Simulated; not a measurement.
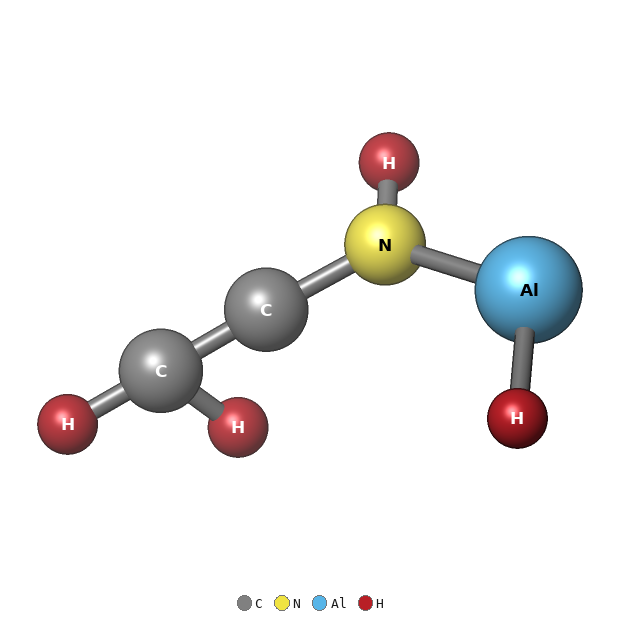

Starting geometry of the run.

The calculation was set up as follows.

```yaml
crystal:
  periodic: [false, false, false]
  atoms:
    - {symbol: C, position_ang: [0.160638, 2.022253, -0.931879]}
    - {symbol: C, position_ang: [0.356966, 1.025533, -0.287104]}
    - {symbol: N, position_ang: [0.537636, -0.101588, 0.414486]}
    - {symbol: Al, position_ang: [-0.540498, -1.539285, 0.427405]}
    - {symbol: H, position_ang: [-0.007935, 2.904722, -1.499115]}
    - {symbol: H, position_ang: [1.379246, -0.089798, 0.975794]}
    - {symbol: H, position_ang: [-1.838781, -1.509002, -0.462094]}
    - {symbol: H, position_ang: [0.437388, 1.219773, -1.566729]}
basis:
  gaussian: {orbitals: def2-SVP}
hamiltonian: {xc: pbe, dispersion: d4}
relax: {f_tol: 0.03, max_steps: 250}
```

It was started with:

```sh
dft run in.yaml --threads 2 --pin off --events-out ev --progress --plain --max-ram 4352MiB
```

What the program printed (its end):

```
mean field -10210.35302034 eV, -375.2235526718 hartree, gradient 2.8e-5 eV, S^2 0.000000; 2 other end points of the search recorded, 0 dependent functions left out
the calculation of the forces begins
reference -10210.35305935 eV, -375.2235541053 hartree; 18, 18 occupied and 62, 62 virtual orbitals, 913 factors
Total energy: -10210.50650491 eV, -375.2291931257 hartree
Atom 0 at     0.215135     1.717918    -1.233157 Å, force     0.002510    -0.012017     0.003109 eV/Å
Atom 1 at     0.383322     0.877024    -0.236238 Å, force    -0.005712    -0.006549     0.004694 eV/Å
Atom 2 at     0.476258     0.030564     0.693606 Å, force     0.007477     0.007133    -0.007445 eV/Å
Atom 3 at    -0.543832    -1.848524     0.432013 Å, force    -0.000741    -0.004965     0.004663 eV/Å
Atom 4 at    -0.103512     2.755236    -1.041209 Å, force    -0.000665     0.007286     0.001457 eV/Å
Atom 5 at     1.357354     0.035135     1.231174 Å, force    -0.002288     0.004042    -0.002975 eV/Å
Atom 6 at    -1.667931    -1.033203    -0.498443 Å, force    -0.000853     0.003611    -0.004859 eV/Å
Atom 7 at     0.367867     1.398459    -2.276984 Å, force     0.000272     0.001459     0.001357 eV/Å
Dipole moment:     0.419113     0.717139    -0.037665 e Å
```

Timing: the run behind this (8 atoms in its input) took 18 s on 2 threads of Arm Neoverse V2. The host was shared, so the time is rough. The program was a development build.
